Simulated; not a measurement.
The input:

```
crystal:
  lattice:
    - [4.02251741, 0.0, 0.0]
    - [-2.01125871, 3.48360237, 0.0]
    - [0.0, 0.0, 4.67455587]
  atoms:
    - { symbol: Tb, position: [0.0, 0.0, 0.0] }
    - { symbol: Ni, position: [0.6667, 0.3333, 0.5509] }
    - { symbol: H, position: [0.6667, 0.3333, 0.8737] }
    - { symbol: Cu, position: [0.3333, 0.6667, 0.4424] }
kpoints:
  mp_grid: { grid: [7, 7, 5], shift: [0, 0, 0] }
magnetization:
  spin_polarized: false
scf:
  occupations: { method: fermi_dirac }
  lower_state_search: "off"
  max_iter: 200
hamiltonian:
  pseudopotentials: { kind: paw }
  xc: r2scan
basis:
  ecutwfc: 500
  fft_grid_basis: typed
output:
  forces: true
  stress: true
  eigenvalues: true
  bader: true
  populations: true
  elf: true
  write_potential: true
  volumetric_format: npy
  dos:
    e_range: [-12, 8]
    de: 0.05
    projected: { site_lists: { Cu: [Cu], H: [H], Ni: [Ni], Tb: [Tb] } }
checkpoint:
  read: saved_state
```

What does the calculation give for the electronic structure?

It is a metal. The density of states at the Fermi level isn't well fixed here: it changes fast, and within 0.3 eV it runs from 1.5 to 18 per eV and cell. Over the range shown, the centre of the Cu 3d weight lies 2.7 eV below the Fermi level, and the shell is essentially full. The tallest peak in the window is at −1.9 eV; by projected weight it is Tb 4f (85 %).

The open f shell carries no moment in this run, so this isn't likely the ground state. This magnetic state lies 1392 meV an atom above the lowest one found. The structure was built from a prototype or by substitution, so it need not be a known phase. The atoms aren't at rest in this cell (largest force 0.6 eV/Å), so the relaxed material can differ. The cell is at −7 GPa in this functional. Spin-orbit coupling is left out, which matters for Tb.

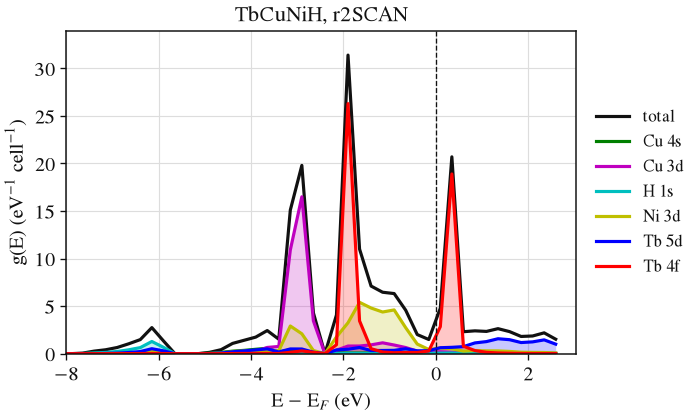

Density of states. Energies are counted from the Fermi level. The partial curves are projected on Löwdin-orthogonalised atomic shells.

Run time: the run behind this (4 atoms in its input) took 2.6 min of wall time on one thread (processor not recorded). The program was a development build.
